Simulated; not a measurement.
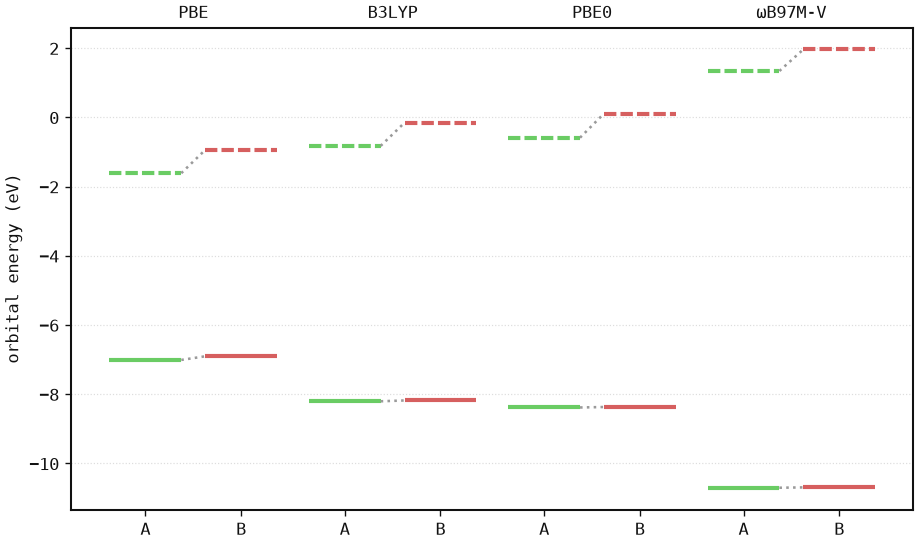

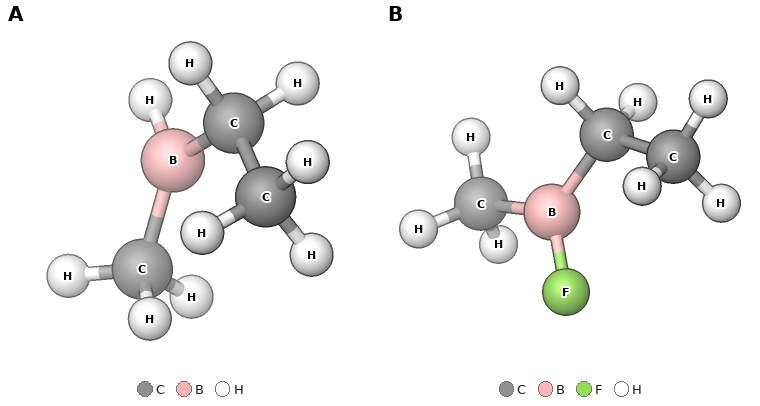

One change: A, C₃H₉B (SMILES CBCC), becomes B, C₃H₈BF (SMILES CCB(C)F). H on B is replaced by F. HOMO (solid) and LUMO (dashed) computed in def2-TZVPP at PBE0-D4/def2-TZVP geometries, both minima by their frequencies, gas phase. Empty levels above zero depend strongly on the basis.

Question: What does the change do to HOMO and LUMO?

Answer: PBE: the HOMO rises by 0.10 eV, the LUMO rises by 0.67 eV, and the separation goes from 5.40 to 5.96 eV. B3LYP: the HOMO rises by 0.02 eV, the LUMO rises by 0.67 eV, and the separation goes from 7.38 to 8.03 eV. PBE0: the HOMO hardly moves, the LUMO rises by 0.70 eV, and the separation goes from 7.80 to 8.48 eV. ωB97M-V: the HOMO hardly moves, the LUMO rises by 0.62 eV, and the separation goes from 12.04 to 12.66 eV.

Question: Do the functionals agree on the effect?

Answer: They agree on the direction for both levels; the HOMO shift lies between 0.01 and 0.10 eV and the LUMO shift between 0.62 and 0.70 eV, while the separations themselves differ by up to 6.7 eV between functionals.

Note: one conformer of each flexible molecule.
